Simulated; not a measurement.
**Run report: GeH4, molecular dynamics (part 1 of 3)**

System: GeH4.
Method: RKS BHLYP/def2-SVPD.

It belongs to a series of runs on one base structure; here: dynamics from the highest image of the converged band. Figures and captions count atoms from 1; the log counts them from 0 in places.

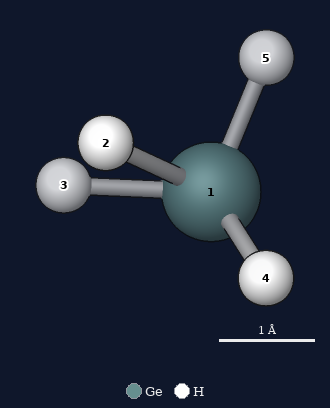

Fig. 1: The input geometry (ball-and-stick view, seen at a tilt; atoms are numbered from 1 in the order of the input). Sticks mark near contacts. Bond lengths as drawn: Ge–H 1.53 to 1.71 Å.

Input:
```yaml
crystal:
  periodic: [false, false, false]
  atoms:
    - { symbol: Ge, position_ang: [0.240253, -1.0e-06, -0.444738] }
    - { symbol: H, position_ang: [0.628098, 2.0e-06, 1.218128] }
    - { symbol: H, position_ang: [1.541012, -1.0e-06, 0.420777] }
    - { symbol: H, position_ang: [-0.566729, 1.264732, -0.145737] }
    - { symbol: H, position_ang: [-0.566734, -1.264732, -0.14573] }
basis:
  gaussian: { orbitals: def2-SVPD }
hamiltonian:
  xc: { name: BHLYP }
md:
  timestep: 0.5
  n_steps: 200
  ensemble: nve
  temperature: 300.0
  initial_velocities: maxwell_boltzmann
  seed: 10546
```

Machine: 1 thread of Arm Neoverse V1, 24 GiB of memory available, shared host.

Launch command:
```bash
dft run input.yaml --threads 1 --pin off --max-ram 2048MiB --backend cpu --events-out ev --progress --plain --runs-dir out
```

Log:
```
Engine: dft, aarch64-unknown-linux-gnu
Functional definition: BHLYP
  parameter a = 0.5
  exchange = (1 - a)*b88_x + a*exact_x
  correlation = lyp_c
727 factors; integrals over basis functions are off by at most 2.9e-4 eV
mean field evaluation 1: about -56572.5322 eV, gradient 8.7e0 eV
mean field evaluation 2: about -56572.6507 eV, gradient 5.0e0 eV
mean field evaluation 4: about -56572.6753 eV, gradient 2.1e-1 eV
mean field evaluation 8: about -56572.6804 eV, gradient 2.9e-3 eV
mean field -56572.68035501 eV, -2079.0076567067 hartree, gradient 2.0e-5 eV, S^2 0.000000; 0 other end points of the search recorded, 0 dependent functions left out
the calculation of the forces begins
reference -56572.68049505 eV, -2079.0076618528 hartree; 18, 18 occupied and 52, 52 virtual orbitals, 727 factors
md step     0: t =     0.00 fs  T =   300.0 K  F+E_penalty+E_count = -56572.68035501 eV  E_kin = 0.116334 eV  conserved = -56572.56402101 eV  (25 SCF iters)
these checks for a lower state are left out or cut short: starts, cluster_reference, orbital_swaps, neighbouring_geometries, increment
727 factors; integrals over basis functions are off by at most 3.0e-4 eV
mean field evaluation 16: about -56572.6717 eV, gradient 1.1e0 eV
mean field -56572.67787820 eV, -2079.0075656854 hartree, gradient 4.1e-6 eV, S^2 0.000000; 0 other end points of the search recorded, 0 dependent functions left out
the calculation of the forces begins
reference -56572.67801823 eV, -2079.0075708316 hartree; 18, 18 occupied and 52, 52 virtual orbitals, 727 factors
md step     1: t =     0.50 fs  T =   293.6 K  F+E_penalty+E_count = -56572.67787820 eV  E_kin = 0.113855 eV  conserved = -56572.56402333 eV  (29 SCF iters)
[... from here on the SCF iterations and repeated set-up lines of each step are left out, up to the last step ...]
md step     2: t =     1.00 fs  T =   275.3 K  F+E_penalty+E_count = -56572.67075892 eV  E_kin = 0.106766 eV  conserved = -56572.56399267 eV  (26 SCF iters)
md step     3: t =     1.50 fs  T =   246.6 K  F+E_penalty+E_count = -56572.65955835 eV  E_kin = 0.095629 eV  conserved = -56572.56392955 eV  (26 SCF iters)
md step     4: t =     2.00 fs  T =   210.2 K  F+E_penalty+E_count = -56572.64534535 eV  E_kin = 0.081507 eV  conserved = -56572.56383863 eV  (26 SCF iters)
md step     5: t =     2.50 fs  T =   169.9 K  F+E_penalty+E_count = -56572.62961326 eV  E_kin = 0.065883 eV  conserved = -56572.56373017 eV  (26 SCF iters)
md step     6: t =     3.00 fs  T =   130.2 K  F+E_penalty+E_count = -56572.61411832 eV  E_kin = 0.050500 eV  conserved = -56572.56361830 eV  (26 SCF iters)
md step     7: t =     3.50 fs  T =    95.8 K  F+E_penalty+E_count = -56572.60065369 eV  E_kin = 0.037134 eV  conserved = -56572.56351986 eV  (26 SCF iters)
md step     8: t =     4.00 fs  T =    70.5 K  F+E_penalty+E_count = -56572.59078606 eV  E_kin = 0.027335 eV  conserved = -56572.56345130 eV  (26 SCF iters)
md step     9: t =     4.50 fs  T =    57.2 K  F+E_penalty+E_count = -56572.58560294 eV  E_kin = 0.022178 eV  conserved = -56572.56342448 eV  (23 SCF iters)
md step    10: t =     5.00 fs  T =    57.0 K  F+E_penalty+E_count = -56572.58552827 eV  E_kin = 0.022084 eV  conserved = -56572.56344420 eV  (24 SCF iters)
md step    11: t =     5.50 fs  T =    69.0 K  F+E_penalty+E_count = -56572.59025103 eV  E_kin = 0.026745 eV  conserved = -56572.56350623 eV  (26 SCF iters)
md step    12: t =     6.00 fs  T =    90.7 K  F+E_penalty+E_count = -56572.59878973 eV  E_kin = 0.035191 eV  conserved = -56572.56359878 eV  (26 SCF iters)
md step    13: t =     6.50 fs  T =   118.6 K  F+E_penalty+E_count = -56572.60967705 eV  E_kin = 0.045972 eV  conserved = -56572.56370479 eV  (25 SCF iters)
md step    14: t =     7.00 fs  T =   148.1 K  F+E_penalty+E_count = -56572.62122282 eV  E_kin = 0.057417 eV  conserved = -56572.56380611 eV  (25 SCF iters)
md step    15: t =     7.50 fs  T =   175.1 K  F+E_penalty+E_count = -56572.63179589 eV  E_kin = 0.067909 eV  conserved = -56572.56388720 eV  (25 SCF iters)
md step    16: t =     8.00 fs  T =   196.3 K  F+E_penalty+E_count = -56572.64006959 eV  E_kin = 0.076132 eV  conserved = -56572.56393754 eV  (25 SCF iters)
md step    17: t =     8.50 fs  T =   209.5 K  F+E_penalty+E_count = -56572.64519211 eV  E_kin = 0.081240 eV  conserved = -56572.56395219 eV  (25 SCF iters)
md step    18: t =     9.00 fs  T =   213.9 K  F+E_penalty+E_count = -56572.64686656 eV  E_kin = 0.082934 eV  conserved = -56572.56393226 eV  (25 SCF iters)
md step    19: t =     9.50 fs  T =   210.1 K  F+E_penalty+E_count = -56572.64534063 eV  E_kin = 0.081457 eV  conserved = -56572.56388325 eV  (24 SCF iters)
md step    20: t =    10.00 fs  T =   199.9 K  F+E_penalty+E_count = -56572.64132528 eV  E_kin = 0.077511 eV  conserved = -56572.56381411 eV  (25 SCF iters)
md step    21: t =    10.50 fs  T =   186.0 K  F+E_penalty+E_count = -56572.63586378 eV  E_kin = 0.072130 eV  conserved = -56572.56373404 eV  (25 SCF iters)
md step    22: t =    11.00 fs  T =   171.6 K  F+E_penalty+E_count = -56572.63018379 eV  E_kin = 0.066532 eV  conserved = -56572.56365217 eV  (24 SCF iters)
md step    23: t =    11.50 fs  T =   159.8 K  F+E_penalty+E_count = -56572.62555496 eV  E_kin = 0.061979 eV  conserved = -56572.56357551 eV  (25 SCF iters)
md step    24: t =    12.00 fs  T =   153.9 K  F+E_penalty+E_count = -56572.62317799 eV  E_kin = 0.059670 eV  conserved = -56572.56350803 eV  (25 SCF iters)
md step    25: t =    12.50 fs  T =   156.5 K  F+E_penalty+E_count = -56572.62412014 eV  E_kin = 0.060670 eV  conserved = -56572.56345014 eV  (25 SCF iters)
md step    26: t =    13.00 fs  T =   170.0 K  F+E_penalty+E_count = -56572.62930389 eV  E_kin = 0.065905 eV  conserved = -56572.56339939 eV  (25 SCF iters)
md step    27: t =    13.50 fs  T =   196.5 K  F+E_penalty+E_count = -56572.63954300 eV  E_kin = 0.076192 eV  conserved = -56572.56335132 eV  (25 SCF iters)
md step    28: t =    14.00 fs  T =   238.0 K  F+E_penalty+E_count = -56572.65561038 eV  E_kin = 0.092310 eV  conserved = -56572.56330044 eV  (25 SCF iters)
md step    29: t =    14.50 fs  T =   296.7 K  F+E_penalty+E_count = -56572.67831555 eV  E_kin = 0.115070 eV  conserved = -56572.56324538 eV  (25 SCF iters)
md step    30: t =    15.00 fs  T =   374.8 K  F+E_penalty+E_count = -56572.70854448 eV  E_kin = 0.145355 eV  conserved = -56572.56318944 eV  (25 SCF iters)
md step    31: t =    15.50 fs  T =   474.7 K  F+E_penalty+E_count = -56572.74721625 eV  E_kin = 0.184066 eV  conserved = -56572.56314992 eV  (24 SCF iters)
md step    32: t =    16.00 fs  T =   598.0 K  F+E_penalty+E_count = -56572.79505141 eV  E_kin = 0.231886 eV  conserved = -56572.56316501 eV  (25 SCF iters)
md step    33: t =    16.50 fs  T =   744.5 K  F+E_penalty+E_count = -56572.85201865 eV  E_kin = 0.288705 eV  conserved = -56572.56331391 eV  (25 SCF iters)
md step    34: t =    17.00 fs  T =   909.1 K  F+E_penalty+E_count = -56572.91624465 eV  E_kin = 0.352519 eV  conserved = -56572.56372542 eV  (25 SCF iters)
md step    35: t =    17.50 fs  T =  1077.2 K  F+E_penalty+E_count = -56572.98228749 eV  E_kin = 0.417732 eV  conserved = -56572.56455584 eV  (24 SCF iters)
md step    36: t =    18.00 fs  T =  1220.7 K  F+E_penalty+E_count = -56573.03922757 eV  E_kin = 0.473367 eV  conserved = -56572.56586068 eV  (24 SCF iters)
md step    37: t =    18.50 fs  T =  1298.2 K  F+E_penalty+E_count = -56573.07066820 eV  E_kin = 0.503411 eV  conserved = -56572.56725673 eV  (24 SCF iters)
md step    38: t =    19.00 fs  T =  1273.7 K  F+E_penalty+E_count = -56573.06146953 eV  E_kin = 0.493933 eV  conserved = -56572.56753656 eV  (23 SCF iters)
md step    39: t =    19.50 fs  T =  1160.9 K  F+E_penalty+E_count = -56573.01541569 eV  E_kin = 0.450155 eV  conserved = -56572.56526095 eV  (23 SCF iters)
md step    40: t =    20.00 fs  T =  1059.9 K  F+E_penalty+E_count = -56572.97246287 eV  E_kin = 0.411008 eV  conserved = -56572.56145531 eV  (25 SCF iters)
md step    41: t =    20.50 fs  T =  1105.4 K  F+E_penalty+E_count = -56572.98919285 eV  E_kin = 0.428648 eV  conserved = -56572.56054472 eV  (24 SCF iters)
md step    42: t =    21.00 fs  T =  1325.4 K  F+E_penalty+E_count = -56573.07801349 eV  E_kin = 0.513947 eV  conserved = -56572.56406627 eV  (24 SCF iters)
md step    43: t =    21.50 fs  T =  1598.4 K  F+E_penalty+E_count = -56573.18767099 eV  E_kin = 0.619828 eV  conserved = -56572.56784301 eV  (24 SCF iters)
md step    44: t =    22.00 fs  T =  1780.2 K  F+E_penalty+E_count = -56573.25913438 eV  E_kin = 0.690338 eV  conserved = -56572.56879620 eV  (24 SCF iters)
md step    45: t =    22.50 fs  T =  1816.6 K  F+E_penalty+E_count = -56573.27202731 eV  E_kin = 0.704459 eV  conserved = -56572.56756800 eV  (25 SCF iters)
md step    46: t =    23.00 fs  T =  1739.3 K  F+E_penalty+E_count = -56573.24019161 eV  E_kin = 0.674453 eV  conserved = -56572.56573842 eV  (24 SCF iters)
md step    47: t =    23.50 fs  T =  1612.5 K  F+E_penalty+E_count = -56573.18949153 eV  E_kin = 0.625312 eV  conserved = -56572.56417922 eV  (26 SCF iters)
md step    48: t =    24.00 fs  T =  1496.9 K  F+E_penalty+E_count = -56573.14357691 eV  E_kin = 0.580457 eV  conserved = -56572.56311986 eV  (26 SCF iters)
md step    49: t =    24.50 fs  T =  1435.3 K  F+E_penalty+E_count = -56573.11912235 eV  E_kin = 0.556570 eV  conserved = -56572.56255253 eV  (25 SCF iters)
md step    50: t =    25.00 fs  T =  1451.1 K  F+E_penalty+E_count = -56573.12516929 eV  E_kin = 0.562690 eV  conserved = -56572.56247943 eV  (26 SCF iters)
md step    51: t =    25.50 fs  T =  1546.7 K  F+E_penalty+E_count = -56573.16277138 eV  E_kin = 0.599760 eV  conserved = -56572.56301096 eV  (29 SCF iters)
md step    52: t =    26.00 fs  T =  1699.5 K  F+E_penalty+E_count = -56573.22338257 eV  E_kin = 0.659029 eV  conserved = -56572.56435398 eV  (28 SCF iters)
md step    53: t =    26.50 fs  T =  1855.8 K  F+E_penalty+E_count = -56573.28627099 eV  E_kin = 0.719635 eV  conserved = -56572.56663565 eV  (24 SCF iters)
md step    54: t =    27.00 fs  T =  1930.9 K  F+E_penalty+E_count = -56573.31812077 eV  E_kin = 0.748776 eV  conserved = -56572.56934502 eV  (26 SCF iters)
md step    55: t =    27.50 fs  T =  1838.4 K  F+E_penalty+E_count = -56573.28336690 eV  E_kin = 0.712912 eV  conserved = -56572.57045531 eV  (25 SCF iters)
md step    56: t =    28.00 fs  T =  1570.6 K  F+E_penalty+E_count = -56573.17602658 eV  E_kin = 0.609044 eV  conserved = -56572.56698226 eV  (25 SCF iters)
md step    57: t =    28.50 fs  T =  1282.4 K  F+E_penalty+E_count = -56573.05763692 eV  E_kin = 0.497284 eV  conserved = -56572.56035281 eV  (24 SCF iters)
md step    58: t =    29.00 fs  T =  1203.7 K  F+E_penalty+E_count = -56573.02594896 eV  E_kin = 0.466762 eV  conserved = -56572.55918667 eV  (24 SCF iters)
md step    59: t =    29.50 fs  T =  1371.4 K  F+E_penalty+E_count = -56573.09715839 eV  E_kin = 0.531816 eV  conserved = -56572.56534227 eV  (25 SCF iters)
md step    60: t =    30.00 fs  T =  1578.8 K  F+E_penalty+E_count = -56573.18240235 eV  E_kin = 0.612238 eV  conserved = -56572.57016394 eV  (24 SCF iters)
md step    61: t =    30.50 fs  T =  1631.7 K  F+E_penalty+E_count = -56573.20270096 eV  E_kin = 0.632747 eV  conserved = -56572.56995356 eV  (24 SCF iters)
md step    62: t =    31.00 fs  T =  1503.7 K  F+E_penalty+E_count = -56573.15036569 eV  E_kin = 0.583119 eV  conserved = -56572.56724694 eV  (25 SCF iters)
md step    63: t =    31.50 fs  T =  1278.3 K  F+E_penalty+E_count = -56573.06025485 eV  E_kin = 0.495712 eV  conserved = -56572.56454303 eV  (24 SCF iters)
md step    64: t =    32.00 fs  T =  1055.7 K  F+E_penalty+E_count = -56572.97207988 eV  E_kin = 0.409371 eV  conserved = -56572.56270924 eV  (28 SCF iters)
md step    65: t =    32.50 fs  T =   909.3 K  F+E_penalty+E_count = -56572.91439738 eV  E_kin = 0.352616 eV  conserved = -56572.56178143 eV  (28 SCF iters)
md step    66: t =    33.00 fs  T =   877.9 K  F+E_penalty+E_count = -56572.90209728 eV  E_kin = 0.340445 eV  conserved = -56572.56165277 eV  (28 SCF iters)
md step    67: t =    33.50 fs  T =   966.6 K  F+E_penalty+E_count = -56572.93717856 eV  E_kin = 0.374829 eV  conserved = -56572.56234957 eV  (29 SCF iters)
md step    68: t =    34.00 fs  T =  1145.6 K  F+E_penalty+E_count = -56573.00829426 eV  E_kin = 0.444244 eV  conserved = -56572.56404980 eV  (28 SCF iters)
md step    69: t =    34.50 fs  T =  1346.0 K  F+E_penalty+E_count = -56573.08879717 eV  E_kin = 0.521957 eV  conserved = -56572.56684031 eV  (28 SCF iters)
md step    70: t =    35.00 fs  T =  1463.3 K  F+E_penalty+E_count = -56573.13744231 eV  E_kin = 0.567456 eV  conserved = -56572.56998660 eV  (28 SCF iters)
md step    71: t =    35.50 fs  T =  1397.7 K  F+E_penalty+E_count = -56573.11287211 eV  E_kin = 0.542019 eV  conserved = -56572.57085317 eV  (28 SCF iters)
md step    72: t =    36.00 fs  T =  1156.2 K  F+E_penalty+E_count = -56573.01443217 eV  E_kin = 0.448359 eV  conserved = -56572.56607313 eV  (26 SCF iters)
md step    73: t =    36.50 fs  T =   938.4 K  F+E_penalty+E_count = -56572.92272830 eV  E_kin = 0.363880 eV  conserved = -56572.55884844 eV  (25 SCF iters)
md step    74: t =    37.00 fs  T =   986.1 K  F+E_penalty+E_count = -56572.94200791 eV  E_kin = 0.382380 eV  conserved = -56572.55962783 eV  (25 SCF iters)
md step    75: t =    37.50 fs  T =  1273.9 K  F+E_penalty+E_count = -56573.06126419 eV  E_kin = 0.494006 eV  conserved = -56572.56725780 eV  (25 SCF iters)
md step    76: t =    38.00 fs  T =  1541.1 K  F+E_penalty+E_count = -56573.16894450 eV  E_kin = 0.597608 eV  conserved = -56572.57133631 eV  (25 SCF iters)
md step    77: t =    38.50 fs  T =  1608.4 K  F+E_penalty+E_count = -56573.19368943 eV  E_kin = 0.623710 eV  conserved = -56572.56997898 eV  (25 SCF iters)
md step    78: t =    39.00 fs  T =  1489.7 K  F+E_penalty+E_count = -56573.14440771 eV  E_kin = 0.577659 eV  conserved = -56572.56674847 eV  (26 SCF iters)
md step    79: t =    39.50 fs  T =  1291.8 K  F+E_penalty+E_count = -56573.06496523 eV  E_kin = 0.500948 eV  conserved = -56572.56401675 eV  (25 SCF iters)
md step    80: t =    40.00 fs  T =  1119.3 K  F+E_penalty+E_count = -56572.99643347 eV  E_kin = 0.434055 eV  conserved = -56572.56237885 eV  (25 SCF iters)
md step    81: t =    40.50 fs  T =  1039.2 K  F+E_penalty+E_count = -56572.96472875 eV  E_kin = 0.402973 eV  conserved = -56572.56175609 eV  (26 SCF iters)
md step    82: t =    41.00 fs  T =  1077.6 K  F+E_penalty+E_count = -56572.97994106 eV  E_kin = 0.417885 eV  conserved = -56572.56205633 eV  (25 SCF iters)
md step    83: t =    41.50 fs  T =  1221.7 K  F+E_penalty+E_count = -56573.03713462 eV  E_kin = 0.473766 eV  conserved = -56572.56336846 eV  (25 SCF iters)
md step    84: t =    42.00 fs  T =  1417.0 K  F+E_penalty+E_count = -56573.11532455 eV  E_kin = 0.549468 eV  conserved = -56572.56585612 eV  (25 SCF iters)
md step    85: t =    42.50 fs  T =  1566.0 K  F+E_penalty+E_count = -56573.17649134 eV  E_kin = 0.607265 eV  conserved = -56572.56922678 eV  (26 SCF iters)
md step    86: t =    43.00 fs  T =  1551.3 K  F+E_penalty+E_count = -56573.17316840 eV  E_kin = 0.601565 eV  conserved = -56572.57160337 eV  (25 SCF iters)
md step    87: t =    43.50 fs  T =  1317.5 K  F+E_penalty+E_count = -56573.08002556 eV  E_kin = 0.510882 eV  conserved = -56572.56914317 eV  (25 SCF iters)
md step    88: t =    44.00 fs  T =   993.6 K  F+E_penalty+E_count = -56572.94661207 eV  E_kin = 0.385316 eV  conserved = -56572.56129580 eV  (25 SCF iters)
md step    89: t =    44.50 fs  T =   857.9 K  F+E_penalty+E_count = -56572.89052981 eV  E_kin = 0.332691 eV  conserved = -56572.55783883 eV  (25 SCF iters)
md step    90: t =    45.00 fs  T =  1019.7 K  F+E_penalty+E_count = -56572.95981912 eV  E_kin = 0.395427 eV  conserved = -56572.56439187 eV  (25 SCF iters)
md step    91: t =    45.50 fs  T =  1266.4 K  F+E_penalty+E_count = -56573.06189913 eV  E_kin = 0.491095 eV  conserved = -56572.57080452 eV  (25 SCF iters)
md step    92: t =    46.00 fs  T =  1351.1 K  F+E_penalty+E_count = -56573.09492250 eV  E_kin = 0.523943 eV  conserved = -56572.57097904 eV  (25 SCF iters)
md step    93: t =    46.50 fs  T =  1225.7 K  F+E_penalty+E_count = -56573.04311984 eV  E_kin = 0.475315 eV  conserved = -56572.56780446 eV  (25 SCF iters)
md step    94: t =    47.00 fs  T =   985.8 K  F+E_penalty+E_count = -56572.94685648 eV  E_kin = 0.382274 eV  conserved = -56572.56458209 eV  (25 SCF iters)
md step    95: t =    47.50 fs  T =   750.4 K  F+E_penalty+E_count = -56572.85347008 eV  E_kin = 0.291007 eV  conserved = -56572.56246258 eV  (25 SCF iters)
md step    96: t =    48.00 fs  T =   605.0 K  F+E_penalty+E_count = -56572.79609622 eV  E_kin = 0.234607 eV  conserved = -56572.56148937 eV  (25 SCF iters)
md step    97: t =    48.50 fs  T =   590.4 K  F+E_penalty+E_count = -56572.79046123 eV  E_kin = 0.228938 eV  conserved = -56572.56152286 eV  (26 SCF iters)
md step    98: t =    49.00 fs  T =   705.1 K  F+E_penalty+E_count = -56572.83599948 eV  E_kin = 0.273418 eV  conserved = -56572.56258145 eV  (25 SCF iters)
md step    99: t =    49.50 fs  T =   904.7 K  F+E_penalty+E_count = -56572.91563103 eV  E_kin = 0.350809 eV  conserved = -56572.56482185 eV  (25 SCF iters)
md step   100: t =    50.00 fs  T =  1099.6 K  F+E_penalty+E_count = -56572.99454214 eV  E_kin = 0.426407 eV  conserved = -56572.56813499 eV  (25 SCF iters)
md step   101: t =    50.50 fs  T =  1169.4 K  F+E_penalty+E_count = -56573.02461701 eV  E_kin = 0.453487 eV  conserved = -56572.57113027 eV  (25 SCF iters)
md step   102: t =    51.00 fs  T =  1028.9 K  F+E_penalty+E_count = -56572.96919550 eV  E_kin = 0.398973 eV  conserved = -56572.57022298 eV  (25 SCF iters)
md step   103: t =    51.50 fs  T =   753.0 K  F+E_penalty+E_count = -56572.85509045 eV  E_kin = 0.291981 eV  conserved = -56572.56310958 eV  (25 SCF iters)
md step   104: t =    52.00 fs  T =   606.1 K  F+E_penalty+E_count = -56572.79243061 eV  E_kin = 0.235026 eV  conserved = -56572.55740511 eV  (27 SCF iters)
md step   105: t =    52.50 fs  T =   770.6 K  F+E_penalty+E_count = -56572.86100400 eV  E_kin = 0.298811 eV  conserved = -56572.56219306 eV  (28 SCF iters)
md step   106: t =    53.00 fs  T =  1094.2 K  F+E_penalty+E_count = -56572.99410172 eV  E_kin = 0.424314 eV  conserved = -56572.56978771 eV  (28 SCF iters)
md step   107: t =    53.50 fs  T =  1301.7 K  F+E_penalty+E_count = -56573.07619211 eV  E_kin = 0.504773 eV  conserved = -56572.57141903 eV  (26 SCF iters)
```

Cost: the BHLYP/def2-SVPD dynamics run behind this (5 atoms in its input) needed 5.7 min of wall time on one thread of Arm Neoverse V1. The machine was shared, so the time is rough. The program was a development build.
